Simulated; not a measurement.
# Run report: Tl, single-point calculation

Tl (R-3m, 2 atoms in the cell), set up with DFT, PBEsol, all-electron PAW with datasets made for the crystal, scalar-relativistic.

The structure was built on a prototype by a generator; it need not be a known phase. It belongs to a series of runs on one base structure; here: shortest bond scaled by 0.64, crystal datasets.

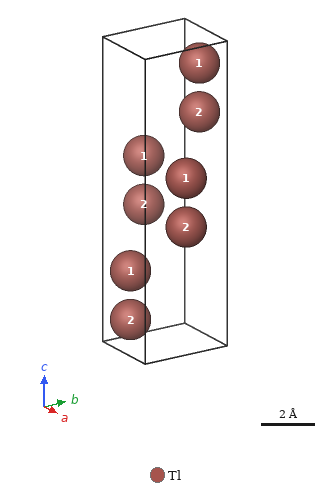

Fig. 1: The structure (spheres-only view of the cell 3 times as large as that of the calculation, set on its symmetry axes, seen slightly off an axis; atoms are numbered from 1 in the order of the input).

## What the run reported

| quantity | value |
| --- | --- |
| outcome | refused by the program |
| space group (tolerance 0.01 Å) | R-3m (166) |
| hardware | 1 thread of Arm Neoverse V1, 24 GiB of memory available, shared host |

## What went wrong

The program refused the input: “memory limit exceeded: the `scf loop` phase needs 2.89 GiB against the run's memory maximum of 2.00 GiB; largest carriers: site augmentations 2.38 GiB, unmodelled-tail allowance 0.28 GiB, ion tables 0.08 GiB, wavefunctions 0.07 GiB, density mixer 0.02 GiB …”

## Input file
```yaml
crystal:
  lattice:
    - [0.0, 3.4017220227, 3.4017220227]
    - [3.4017220227, 0.0, 3.4017220227]
    - [3.4017220227, 3.4017220227, 0.0]
  atoms:
    - { symbol: Tl, position: [-0.26, -0.08, -0.08] }
    - { symbol: Tl, position: [0.26, 0.08, 0.08] }
kpoints:
  mp_grid: { grid: [8, 8, 8] }
scf:
  occupations: { method: fermi_dirac, width: 0.05 }
hamiltonian:
  xc: pbesol
  pseudopotentials: { kind: all_electron, datasets: crystal }
output:
  forces: true
  stress: true
  eigenvalues: true
  efg: { contact_densities: true }
```

Launch command:
```bash
dft run input.yaml --threads 1 --pin off --max-ram 2048MiB --backend cpu --events-out ev --progress --plain --runs-dir out
```

## The program's output
```
hamiltonian.pseudopotentials.datasets: crystal makes datasets for this crystal and solves the spheres of its atoms anew in each pass: cutoff 620.0 eV, the density's 2480.0 eV; recipe 25c858156577.33, for an error of 0.50 meV an atom under PBE, 1.0 meV for the cell; an energy difference from a run of another recipe may be off by several times the error for the cell, under r2SCAN by more, where some 0.1 meV an atom stays at smaller errors; Tl in spheres of 0.942 Å, 21 of its electrons in bands, 14 on its site; only band paths and densities of states list, in semicore columns, the levels of the semicore shells that are solved separately: 4f of Tl
Tl: output.efg is read without spin–orbit coupling, which moves field gradients at and beside such atoms by some per cent and up to a factor of two; PAW files take it under magnetization.noncollinear and magnetization.spin_orbit
Engine: dft, aarch64-unknown-linux-gnu
Pseudopotentials: kind: all_electron
Pseudopotential: Tl, paw, valence charge 35, recommended cutoff 620 eV (normal), crystal/all_electron/pbesol/scalar/gaussian/Tl, Koelling and Harmon's equation, gaussian nucleus
Functional definition: PBEsol
  exchange = pbesol_x
  correlation = pbesol_c
Error: memory limit exceeded: the `scf loop` phase needs 2.89 GiB against the run's memory maximum of 2.00 GiB; largest carriers: site augmentations 2.38 GiB, unmodelled-tail allowance 0.28 GiB, ion tables 0.08 GiB, wavefunctions 0.07 GiB, density mixer 0.02 GiB; this run sums exchange and correlation above basis.xc_grid: 1 (its plan line states the level, which a resume's fixed deck keeps): xc box scratch, where this phase holds it, is freed by typing basis.xc_grid: 1 where that is served, the dense box, on which forces and the stress change with where the atoms sit on the grid; above 1 it holds sets of fields, each of the dense FFT grid's size, one where xc_sum_sets_ram_shed is told, and more where that grid is small for the threads, which a lower --threads can ease, or where more sets divide its points along the first axis more evenly among the threads; basis.xc_grid: 2 can take less where it holds more than four sets; beside a kernel that the sum folds it holds no such fields, which stand under nonlocal-correlation fold; on files that bring a core charge a lower level frees more under converged xc re-evaluation or converged xc re-evaluation excess, where this phase holds it, and far more under ion tables or, behind the SCF, source scf tables, which hold that charge on the exchange–correlation grid, the cube of the level in points for each point of the dense grid (where the key is left out runs that use forces, runs that use the stress, dielectric runs by a finite field, finite-displacement phonons, runs of phonons.displacement_patterns under a GGA or a meta-GGA, phonons by method: dfpt, dielectric runs by the response, runs on support functions, runs on PAW files under a meta-GGA or a hybrid on one, runs at kind: all_electron or under a hybrid on a GGA, runs under a text's formulas of a gradient, and runs on PAW files that evaluate rPW86 or Becke's exchange or LYP's correlation can take a finer level, which can go by the root key accuracy; a number is taken as typed; a frozen pass over a finer state takes that state's level too); a lower level also moves a phonon response's frequencies, a U that a linear-response series measures and a field's Born charges, by the response (dielectric, § Limitations, in the input reference) or by a finite field; with basis.ecutrho_ratio left out a phonons.method: dfpt run under a GGA can take a denser grid at level 1, and more memory; under checkpoint.post_process_only, output.atomic_orbital_hamiltonian's pass stands at its saved state's level: that level is lowered only in the run that saves the state, and a lower --threads takes less chiefly on a dense grid that is small for the threads; wavefunction blocks cannot be spilled: a run that solves its atoms' spheres anew in each pass reads every wavefunction block at once
with nothing else changed it takes a maximum of at least 2.90 GiB, with nothing to spare, and 3.18 GiB leaves up to a tenth: --max-ram 3.18GiB where that set the maximum, else more of the term that did, and with no share typed, where 3.18 GiB is over 0.88 of the host's memory or its container's limit, a share of 0.88 or more that holds the maximum too (--max-ram-frac F), where one does; The budget is ten elevenths of this run's memory maximum, which was set by `override`, `--max-ram`. Only more of that lifts it, as far as the next of its terms, where there is one: `probe`, the memory found free on the host or within its container's limit (plus what this process already holds); `hard-limit-fraction`, `--max-ram-frac`'s share of the host's memory or its container's limit, at most the whole. Or run on fewer --threads (every phase holds memory for each worker), or reduce the deck (k-points, bands, cutoff, basis.xc_grid; a resume cannot: its deck is fixed); --dry-run prints the memory plan (there is none under scf.eigensolver.kind: dense, nor of a phonons: deck that is refused for the q-mesh of its integrals; under relax.cell it leaves out what runs after the relaxation; the manual's page Python interface lists what else it leaves out, under The engine at run.memory_plan())
```

The run behind this (2 atoms in its input) lasted 0.48 s of wall time on one thread of Arm Neoverse V1. The machine was shared with other jobs. The program was a development build.
